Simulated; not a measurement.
**Geometry relaxation, with input and output: Sn₂₃CaO₄₈ (part 1 of 3)**

Sn₂₃CaO₄₈ (defect cell, 72 atoms in the cell), computed with DFT, PBEsol, PAW, plane waves.

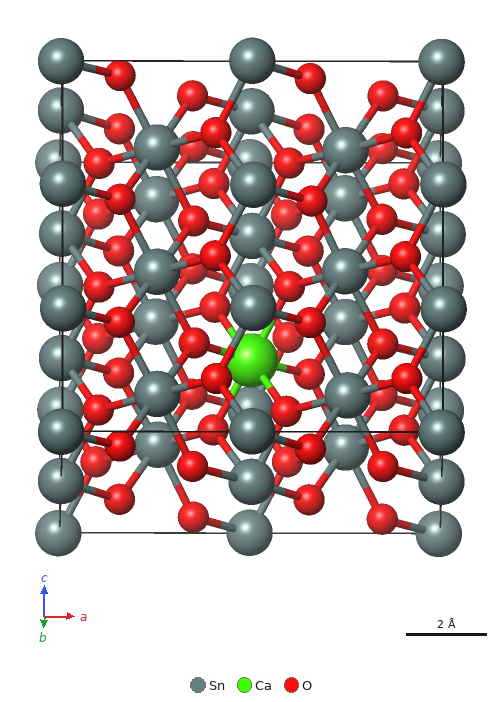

The input geometry (ball-and-stick view of the cell of the calculation, seen at an oblique angle). Near neighbours in the crystal (not all of them lie inside the picture): Sn has 6 O at 2.00 to 2.14 Å; Ca has 6 O at 1.98 to 2.13 Å; O has 3 Sn at 2.00 to 2.14 Å; O has 1 Ca at 1.98 to 2.13 Å and 2 Sn at 2.00 to 2.12 Å.

Key numbers:

```csv
quantity,value
outcome,converged
electrons treated,620
free energy,−165558.9796 eV
Fermi energy,8.677 eV
largest force (length of the vector) at the end,0.006 eV/Å
hardware,"1 × NVIDIA H100 80GB HBM3, 4 threads of AMD EPYC, 45 GiB of memory available, shared host"
wall time,20 s (CPU time 34 s)
peak memory,1.5 GiB
```

Warnings of the run: some starting moments were not kept. The k-point mesh is coarse for a cell of this size, so the results may not be converged.

Input file:
```yaml
crystal:
  lattice:
    - [9.538092, 0.000000, 0.000000]
    - [0.000000, 9.538092, 0.000000]
    - [0.000000, 0.000000, 9.636303]
  atoms:
    - { symbol: Sn, position: [0.996368, 0.999151, 0.998650] }
    - { symbol: Sn, position: [0.001780, 0.002218, 0.332392] }
    - { symbol: Sn, position: [0.001009, 0.999533, 0.668212] }
    - { symbol: Sn, position: [0.999628, 0.498206, 0.002363] }
    - { symbol: Sn, position: [0.002310, 0.498937, 0.334269] }
    - { symbol: Sn, position: [0.002702, 0.500292, 0.670585] }
    - { symbol: Sn, position: [0.498871, 0.995598, 0.999816] }
    - { symbol: Sn, position: [0.501745, 0.998862, 0.333566] }
    - { symbol: Sn, position: [0.501695, 0.995029, 0.665176] }
    - { symbol: Sn, position: [0.500539, 0.498045, 0.001051] }
    - { symbol: Sn, position: [0.502492, 0.500537, 0.665397] }
    - { symbol: Sn, position: [0.251075, 0.245238, 0.168604] }
    - { symbol: Sn, position: [0.250562, 0.248895, 0.499283] }
    - { symbol: Sn, position: [0.250207, 0.247053, 0.834267] }
    - { symbol: Sn, position: [0.255877, 0.748699, 0.169303] }
    - { symbol: Sn, position: [0.250079, 0.748365, 0.501406] }
    - { symbol: Sn, position: [0.251901, 0.747262, 0.831673] }
    - { symbol: Sn, position: [0.751055, 0.253114, 0.167790] }
    - { symbol: Sn, position: [0.744621, 0.245808, 0.500817] }
    - { symbol: Sn, position: [0.745925, 0.249170, 0.828502] }
    - { symbol: Sn, position: [0.749682, 0.751040, 0.163485] }
    - { symbol: Sn, position: [0.748425, 0.751074, 0.502045] }
    - { symbol: Sn, position: [0.747509, 0.747024, 0.834893] }
    - { symbol: Ca, position: [0.499694, 0.497063, 0.328802], spin: 0.286 }
    - { symbol: O, position: [0.152652, 0.153129, 0.002570] }
    - { symbol: O, position: [0.150417, 0.154901, 0.337131] }
    - { symbol: O, position: [0.152467, 0.146901, 0.666810] }
    - { symbol: O, position: [0.154488, 0.653803, 0.995809] }
    - { symbol: O, position: [0.152147, 0.653935, 0.336424] }
    - { symbol: O, position: [0.152356, 0.656554, 0.666971] }
    - { symbol: O, position: [0.652517, 0.153815, 0.995418] }
    - { symbol: O, position: [0.652360, 0.149603, 0.335696] }
    - { symbol: O, position: [0.656570, 0.150848, 0.663882] }
    - { symbol: O, position: [0.652866, 0.654888, 0.995717] }
    - { symbol: O, position: [0.653200, 0.653298, 0.334369], spin: 0.286 }
    - { symbol: O, position: [0.650374, 0.652888, 0.666260] }
    - { symbol: O, position: [0.344411, 0.346754, 0.001055] }
    - { symbol: O, position: [0.348811, 0.347042, 0.334345], spin: 0.286 }
    - { symbol: O, position: [0.347336, 0.345437, 0.663084] }
    - { symbol: O, position: [0.350076, 0.842704, 0.999774] }
    - { symbol: O, position: [0.346294, 0.848046, 0.333005] }
    - { symbol: O, position: [0.347016, 0.843787, 0.670278] }
    - { symbol: O, position: [0.845042, 0.348169, 0.002218] }
    - { symbol: O, position: [0.844462, 0.347434, 0.332637] }
    - { symbol: O, position: [0.842149, 0.344779, 0.668281] }
    - { symbol: O, position: [0.846585, 0.842213, 0.995161] }
    - { symbol: O, position: [0.845955, 0.845744, 0.329736] }
    - { symbol: O, position: [0.845732, 0.842550, 0.666534] }
    - { symbol: O, position: [0.097008, 0.402714, 0.168094] }
    - { symbol: O, position: [0.098775, 0.404605, 0.500414] }
    - { symbol: O, position: [0.099256, 0.400698, 0.832944] }
    - { symbol: O, position: [0.094269, 0.903594, 0.165276] }
    - { symbol: O, position: [0.099174, 0.903625, 0.498012] }
    - { symbol: O, position: [0.101064, 0.901770, 0.833570] }
    - { symbol: O, position: [0.591286, 0.408298, 0.166926], spin: 0.286 }
    - { symbol: O, position: [0.599263, 0.400750, 0.501515], spin: 0.286 }
    - { symbol: O, position: [0.598717, 0.404835, 0.835872] }
    - { symbol: O, position: [0.597613, 0.901480, 0.165899] }
    - { symbol: O, position: [0.599080, 0.902938, 0.502104] }
    - { symbol: O, position: [0.595210, 0.908570, 0.833704] }
    - { symbol: O, position: [0.405379, 0.097023, 0.170033] }
    - { symbol: O, position: [0.402210, 0.095023, 0.500564] }
    - { symbol: O, position: [0.403767, 0.093853, 0.832634] }
    - { symbol: O, position: [0.400437, 0.596850, 0.168192], spin: 0.286 }
    - { symbol: O, position: [0.404925, 0.591050, 0.497590], spin: 0.286 }
    - { symbol: O, position: [0.402324, 0.594289, 0.832267] }
    - { symbol: O, position: [0.905819, 0.096662, 0.170625] }
    - { symbol: O, position: [0.902113, 0.093576, 0.499035] }
    - { symbol: O, position: [0.905041, 0.095304, 0.833293] }
    - { symbol: O, position: [0.902545, 0.596633, 0.168244] }
    - { symbol: O, position: [0.903900, 0.598044, 0.498357] }
    - { symbol: O, position: [0.901512, 0.600434, 0.834058] }
  symmetry: { detect: false }
kpoints:
  mp_grid: { grid: [1, 1, 1], shift: [0.25, 0.25, 0.25] }
hamiltonian:
  xc: pbesol
magnetization:
  spin_polarized: true
scf:
  occupations: { method: fermi_dirac, width: 0.01 }
relax:
  f_tol: 0.03
  max_steps: 80
  escape_saddle: false
  adjacent_minimum: "off"
output:
  forces: true
  eigenvalues: true
  populations: true
  write_density: true
  write_potential: true
  elf: true
  volumetric_format: npy
```

Run as:
```bash
dft run in.yaml --threads 4 --pin off --max-ram 42750MiB --runs-dir r --events-out ev --progress --plain --backend cuda --devices 0, --max-vram 37GiB
```

What the program printed:
```
Pseudopotentials: kind: paw
Functional definition: PBEsol
  exchange = pbesol_x
  correlation = pbesol_c
Crystal: 72 atoms, lattice volume = 876.665 Å³
Basis set: ecut = 420 eV, 17113 PW (Γ), exchange–correlation on 128×128×144 points (8 copies of the dense FFT grid, shifted against one another)
Bands: 384, of which v1, the nominal top of the filled ones, is band 310 counted from 1 (309 counted from 0)
Symmetry: 1 space group operations
k-points: 1
Non-local potential: Sn, projectors of the file, l = 0: 2, l = 1: 2, l = 2: 2, l = 3: 2
Non-local potential: Ca, projectors of the file, l = 0: 3, l = 1: 2, l = 2: 2
Non-local potential: O, projectors of the file, l = 0: 2, l = 1: 2, l = 2: 1
PAW form: soft (Blöchl's): semilocal exchange-correlation on the pseudo side does not see the compensation charge
PAW frozen core: Sn, regenerated for the run's functional, and the local potential with it (the file was generated under x = pbe(κ = 0.804, μ = 0.2195149727645171), c = pbe(β = 0.06672455060314922))
PAW frozen core: Ca, regenerated for the run's functional, and the local potential with it (the file was generated under x = pbe(κ = 0.804, μ = 0.2195149727645171), c = pbe(β = 0.06672455060314922))
PAW frozen core: O, regenerated for the run's functional, and the local potential with it (the file was generated under x = pbe(κ = 0.804, μ = 0.2195149727645171), c = pbe(β = 0.06672455060314922))
PAW one-centre angular grid: Sn, 590 points (default); XC on 64 Gauss nodes
PAW one-centre angular grid: Ca, 110 points (default); XC on 64 Gauss nodes
PAW one-centre angular grid: O, 110 points (default); XC on 64 Gauss nodes
Initial density: superposition of atomic densities (chi_scale 0.1, normalization cell, long waves kept (reshape's long-wave potential 0.14 eV rms))
Starting moments: Σ|m| = 2.002 μB on 7 of 72 sites
Initial wavefunctions: pseudopotential atomic-orbital guess
Functional: x = pbesol(κ = 0.804, μ = 0.12345679012345678), c = pbesol(β = 0.046)
SCF iter   1: F=—  HF=-165573.439205 eV  |F-HF|=—  |Δ(HF+E_count)|=         —  Δρ=4.27e-2 (↑3.76e-2 ↓4.27e-2)  dr2=6.36e1  dr2_m=3.71e-1  M=0.000 μB ∫|m|=0.397 μB  β_m=0.30  ethr=3.10e-3  ⟨swp⟩=8.0  Hψ=3536  notcnv=0  defer=74
preconditioner: auto → Resta (q_TF=auto, 2.575 Å⁻¹)  ε∞=3.6  [insulator: Δε(μ)=0.213 eV  Ē_g=19.495 eV  σ=0.010 eV  W_gap=1.00  n_scr=250 (ndim 8)  ℏωp=31.2 eV  f_vac=0.000  D(μ)=0.01/eV (n_scr^D=0)  ε∞_Penn≈3.6]
spin=Collinear: Resta preconditioning applied to the charge; magnetization (m = ρ↑ − ρ↓) channel mixes plain (no charge-response kernel on spin).
SCF iter   2: F=—  HF=-165562.744925 eV  |F-HF|=—  |Δ(HF+E_count)|=    1.07e1  Δρ=2.77e-2 (↑2.62e-2 ↓2.77e-2)  dr2=2.20e1  dr2_m=1.40e-1  M=0.000 μB ∫|m|=0.778 μB  β_m=0.30  ethr=3.10e-3  ⟨swp⟩=2.0  Hψ=1514  notcnv=0  defer=138
SCF iter   3: F=—  HF=-165557.615993 eV  |F-HF|=—  |Δ(HF+E_count)|=    5.13e0  Δρ=1.66e-2 (↑1.66e-2 ↓1.49e-2)  dr2=6.71e0  dr2_m=9.50e-2  M=0.001 μB ∫|m|=0.481 μB  β_m=0.30  ethr=3.10e-3  ⟨swp⟩=4.5  Hψ=1269  notcnv=0  defer=138
SCF iter   4: F=—  HF=-165557.213139 eV  |F-HF|=—  |Δ(HF+E_count)|=   4.03e-1  Δρ=1.20e-2 (↑1.09e-2 ↓1.20e-2)  dr2=4.19e0  dr2_m=4.77e-2  M=0.000 μB ∫|m|=0.599 μB  β_m=0.30  ethr=1.08e-3  ⟨swp⟩=2.0  Hψ=893  notcnv=0  defer=138
SCF iter   5: F=—  HF=-165556.818303 eV  |F-HF|=—  |Δ(HF+E_count)|=   3.95e-1  Δρ=8.12e-3 (↑6.10e-3 ↓8.12e-3)  dr2=2.11e0  dr2_m=2.72e-2  M=0.000 μB ∫|m|=0.470 μB  β_m=0.30  ethr=6.76e-4  ⟨swp⟩=2.0  Hψ=930  notcnv=0  defer=138
SCF iter   6: F=—  HF=-165556.681916 eV  |F-HF|=—  |Δ(HF+E_count)|=   1.36e-1  Δρ=4.68e-3 (↑4.68e-3 ↓3.94e-3)  dr2=6.77e-1  dr2_m=1.74e-2  M=0.005 μB ∫|m|=0.443 μB  β_m=0.30  ethr=3.41e-4  ⟨swp⟩=2.0  Hψ=771  notcnv=0  defer=138
SCF iter   7: F=—  HF=-165556.670835 eV  |F-HF|=—  |Δ(HF+E_count)|=   1.11e-2  Δρ=3.10e-3 (↑3.10e-3 ↓2.94e-3)  dr2=3.73e-1  dr2_m=9.46e-3  M=0.001 μB ∫|m|=0.400 μB  β_m=0.30  ethr=1.09e-4  ⟨swp⟩=2.0  Hψ=893  notcnv=0  defer=138
SCF iter   8: F=—  HF=-165556.663753 eV  |F-HF|=—  |Δ(HF+E_count)|=   7.08e-3  Δρ=1.77e-3 (↑1.23e-3 ↓1.77e-3)  dr2=5.57e-2  dr2_m=5.41e-3  M=0.001 μB ∫|m|=0.417 μB  β_m=0.30  ethr=6.01e-5  ⟨swp⟩=2.0  Hψ=660  notcnv=0  defer=138
Mixer restart at iter 8: flushing history
spin-set hold released at iteration 8 (site moments contracting): the magnetisation degrees of freedom join the quasi-Newton model from the next iteration; the mixer history was flushed
SCF iter   9: F=—  HF=-165556.670622 eV  |F-HF|=—  |Δ(HF+E_count)|=   6.87e-3  Δρ=1.55e-3 (↑1.55e-3 ↓1.28e-3)  dr2=7.17e-2  dr2_m=4.04e-3  M=0.001 μB ∫|m|=0.376 μB  β_m=0.29  ethr=8.98e-6  ⟨swp⟩=2.0  Hψ=932  notcnv=0  defer=138
SCF iter  10: F=—  HF=-165556.673206 eV  |F-HF|=—  |Δ(HF+E_count)|=   2.58e-3  Δρ=1.33e-3 (↑9.72e-4 ↓1.33e-3)  dr2=3.97e-2  dr2_m=3.30e-3  M=0.001 μB ∫|m|=0.385 μB  β_m=0.17  ethr=8.98e-6  ⟨swp⟩=2.0  Hψ=930  notcnv=0  defer=138
SCF iter  11: F=—  HF=-165556.677080 eV  |F-HF|=—  |Δ(HF+E_count)|=   3.87e-3  Δρ=9.89e-4 (↑5.85e-4 ↓9.89e-4)  dr2=1.57e-2  dr2_m=2.02e-3  M=0.000 μB ∫|m|=0.373 μB  β_m=0.14  ethr=6.41e-6  ⟨swp⟩=2.0  Hψ=649  notcnv=0  defer=138
SCF iter  12: F=—  HF=-165556.674929 eV  |F-HF|=—  |Δ(HF+E_count)|=   2.15e-3  Δρ=5.07e-4 (↑4.55e-4 ↓5.07e-4)  dr2=2.10e-3  dr2_m=1.42e-3  M=0.000 μB ∫|m|=0.378 μB  β_m=0.39  ethr=2.53e-6  ⟨swp⟩=2.0  Hψ=779  notcnv=0  defer=138
SCF iter  13: F=—  HF=-165556.677863 eV  |F-HF|=—  |Δ(HF+E_count)|=   2.93e-3  Δρ=4.74e-4 (↑4.74e-4 ↓4.70e-4)  dr2=1.87e-3  dr2_m=1.44e-3  M=0.000 μB ∫|m|=0.450 μB  β_m=0.57  ethr=3.39e-7  ⟨swp⟩=2.0  Hψ=1252  notcnv=0  defer=138
SCF iter  14: F=—  HF=-165556.679543 eV  |F-HF|=—  |Δ(HF+E_count)|=   1.68e-3  Δρ=6.93e-4 (↑5.07e-4 ↓6.93e-4)  dr2=8.93e-3  dr2_m=1.38e-3  M=0.000 μB ∫|m|=0.519 μB  β_m=0.22  ethr=3.02e-7  ⟨swp⟩=2.0  Hψ=1015  notcnv=0  defer=138  recentre
SCF iter  15: F=—  HF=-165556.678851 eV  |F-HF|=—  |Δ(HF+E_count)|=   6.92e-4  Δρ=4.61e-4 (↑4.57e-4 ↓4.61e-4)  dr2=5.15e-4  dr2_m=1.60e-3  M=0.000 μB ∫|m|=0.521 μB  β_m=0.79  ethr=3.02e-7  ⟨swp⟩=2.0  Hψ=959  notcnv=0  defer=138
SCF iter  16: F=—  HF=-165556.680500 eV  |F-HF|=—  |Δ(HF+E_count)|=   1.65e-3  Δρ=5.59e-4 (↑5.31e-4 ↓5.59e-4)  dr2=1.90e-3  dr2_m=2.10e-3  M=0.000 μB ∫|m|=0.627 μB  β_m=0.50  ethr=8.31e-8  ⟨swp⟩=2.0  Hψ=1018  notcnv=0  defer=138
SCF iter  17: F=-165556.679999 eV  HF=-165556.683047 eV  |F-HF|=3.05e-3  |Δ(HF+E_count)|=   2.55e-3  Δρ=5.01e-4 (↑4.98e-4 ↓5.01e-4)  dr2=3.86e-3  dr2_m=1.32e-3  M=0.000 μB ∫|m|=0.759 μB  β_m=0.39  ethr=8.31e-8  ⟨swp⟩=3.0  Hψ=1257  notcnv=0  defer=138
SCF iter  18: F=-165556.682255 eV  HF=-165556.685236 eV  |F-HF|=2.98e-3  |Δ(HF+E_count)|=   2.19e-3  Δρ=4.78e-4 (↑4.18e-4 ↓4.78e-4)  dr2=3.74e-3  dr2_m=1.04e-3  M=0.000 μB ∫|m|=0.947 μB  β_m=0.67  ethr=8.31e-8  ⟨swp⟩=3.0  Hψ=1379  notcnv=0  defer=138
SCF iter  19: F=-165556.666823 eV  HF=-165556.684861 eV  |F-HF|=1.80e-2  |Δ(HF+E_count)|=   3.75e-4  Δρ=7.78e-4 (↑6.48e-4 ↓7.78e-4)  dr2=1.98e-2  dr2_m=1.01e-3  M=0.000 μB ∫|m|=1.234 μB  β_m=0.87  ethr=8.31e-8  ⟨swp⟩=3.0  Hψ=1596  notcnv=0  defer=138  recentre
SCF iter  20: F=-165556.603223 eV  HF=-165556.691131 eV  |F-HF|=8.79e-2  |Δ(HF+E_count)|=   6.27e-3  Δρ=1.83e-3 (↑1.28e-3 ↓1.83e-3)  dr2=9.57e-2  dr2_m=3.78e-3  M=0.000 μB ∫|m|=1.058 μB  β_m=0.87  ethr=8.31e-8  ⟨swp⟩=3.0  Hψ=1539  notcnv=0  defer=138  recentre
at 2 of the mixer's solves, the last at iteration 17, it left a direction of its history that read negative out of its fit and stepped the other way along it
WARN: the starting moments were not kept: 3 of 7 ended reversed and 3 kept their direction, counting a site from 0.1 of the cell's largest site moment. The largest reversed, site 37 (counted from 0, in the order of the report's site_moments_mub), started with +0.286 μB and closes at -1.2e-1 μB in its sphere. The net magnetisation is 1.0e-4 μB in size, at most 0.1 of the 2.002 μB that the starting
relax step   1: F+E_penalty+E_count = -165556.68613601 eV  Δ(F+E_penalty+E_count) = +0.000e0 eV  max|allowed force component| = 2.880e0 eV/Å  Δτ_max = 0.0000 Å  (37 SCF iters, dr2 threshold 2.25e-5 eV, accepted)
Initial density: handed on by an earlier stage of this run
Starting moments: Σ|m| = 2.002 μB on 7 of 72 sites; this step starts from the density that it was given
Initial wavefunctions: those handed on with the density
preconditioner: auto → Resta (q_TF=auto, 2.575 Å⁻¹)  ε∞=3.6  [insulator: Δε(μ)=0.255 eV  Ē_g=19.335 eV  σ=0.010 eV  W_gap=1.00  n_scr=250 (ndim 8)  ℏωp=31.2 eV  f_vac=0.025  D(μ)=0.00/eV (n_scr^D=0)  ε∞_Penn≈3.6]
spin=Collinear: Resta preconditioning applied to the charge; magnetization (m = ρ↑ − ρ↓) channel mixes plain (no charge-response kernel on spin).
the starting moments were not kept: 3 of 7 ended reversed and 3 kept their direction, counting a site from 0.1 of the cell's largest site moment. The largest reversed, site 63 (counted from 0, in the order of the report's site_moments_mub), started with +0.286 μB and closes at -1.0e-1 μB in its sphere. The net magnetisation is 1.6e-5 μB in size, at most 0.1 of the 2.002 μB that the starting moment
```
